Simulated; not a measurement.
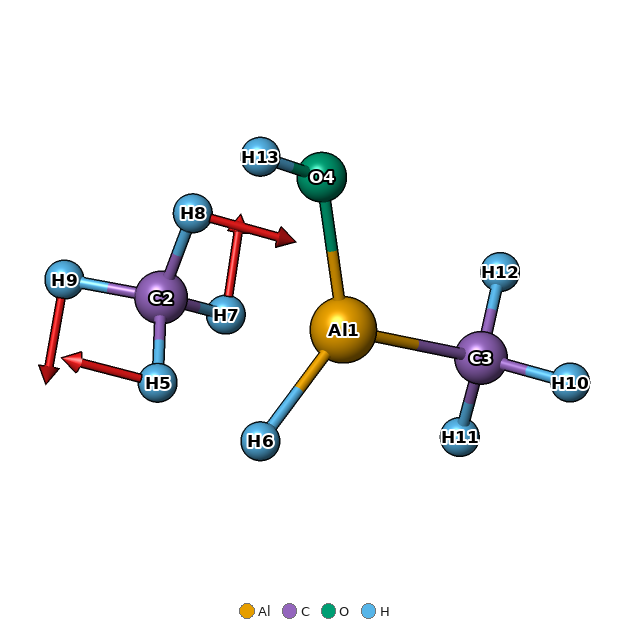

The arrows show one normal mode. Harmonic vibrations computed with RKS PBE0-D4/def2-TZVP at a stationary point of the same level.

Q: What kind of motion is it?

A: Mostly H–C–H bending.

Q: Estimate its harmonic wavenumber.

A: 1554 cm⁻¹; it is mode 23 of 33 counted from the lowest.

Run time: the PBE0-D4/def2-TZVP vibrational analysis behind this (13 atoms in its input) took 2 min of wall time on 3 threads of Intel Xeon at 2.3 GHz. The host was shared, so the time is rough. The program was a development build.
